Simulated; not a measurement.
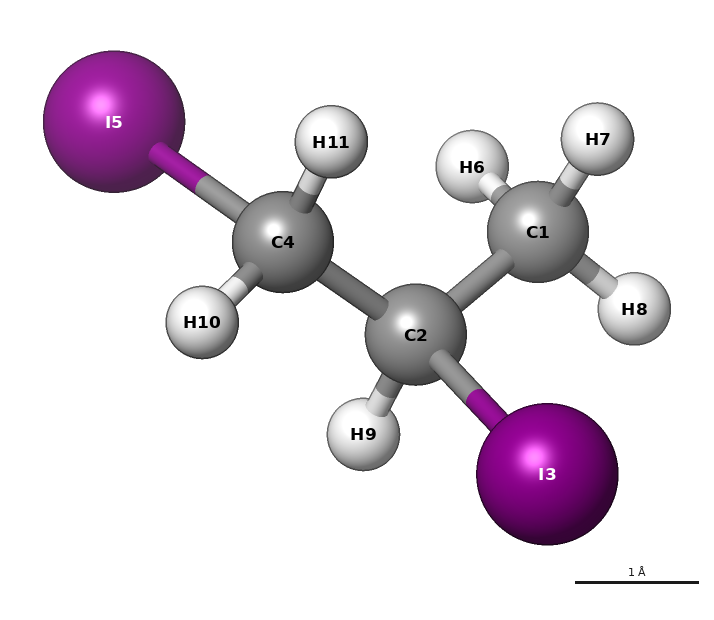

Numbered structure. The computed structure is the end point of a PBE-D4/def2-SVP optimisation. No frequency run is at hand to confirm it as a minimum.

Q: How are the neighbours of atom 4 arranged?

A: C4 has 4 neighbours (C2 at 1.51, I5 at 2.21, H10 at 1.10, H11 at 1.11 Å); the arrangement is tetrahedral.

Q: What is the geometry at C1?

A: C1 has 4 neighbours (C2 at 1.52, H6 at 1.11, H7 at 1.11, H8 at 1.11 Å); the arrangement is tetrahedral.

Q: Describe the coordination of atom 2.

A: C2 has 4 neighbours (C1 at 1.52, I3 at 2.23, C4 at 1.51, H9 at 1.11 Å); the arrangement is tetrahedral.

Q: What is the dihedral angle C1–C2–C4–I5?

A: 67° in size, that is gauche.

Time and hardware: the calculation behind this (11 atoms in its input) took 15 s on 2 threads of AMD EPYC 7R13. The host was shared, so the time is rough. The program was a development build.
